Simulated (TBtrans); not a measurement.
# Eigenchannels: C chain with one S atom in line

The transmission of a C chain with one S atom in line is taken apart here into eigenchannels, independent ways through the junction (PBE in SIESTA and TBtrans, DZP basis). They are numbered by size at each energy, so that one number can stand for different waves at different energies. The atoms stand where they were built, without relaxation. Both spins are treated alike.

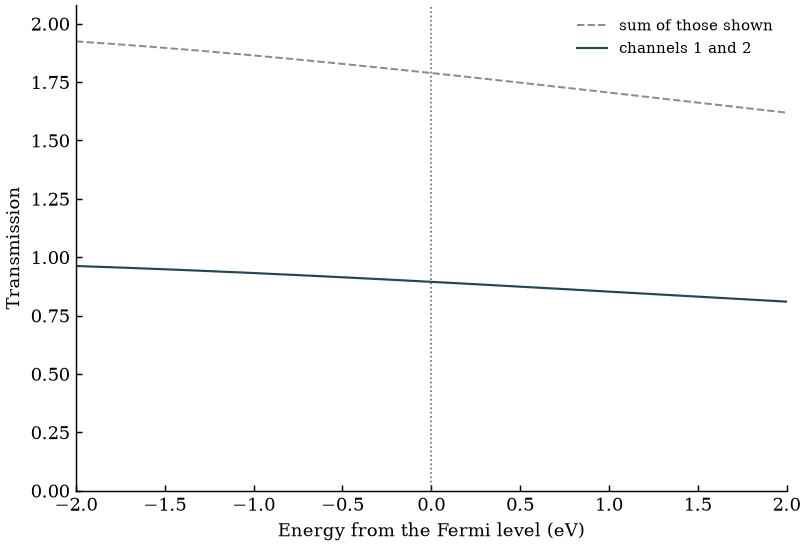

At the Fermi level channel 1, channel 2 and channel 3 pass 0.89, 0.89 and 0.00 of an electron wave for each spin. The leads are straight, evenly spaced chains, which a free chain of such atoms needn't be.

Values given without a source come from calculations.

Cost of the run (TBtrans, transmission, PBE, C16S, 17 atoms, k-mesh 1×1×2, basis DZP, transverse mesh 1×1): 9.6 s of wall time on 1 thread of Intel Xeon Platinum 8259CL at 2.50GHz (Skylake/Cascade Lake), shared host. The earlier runs whose files it reads are not counted.
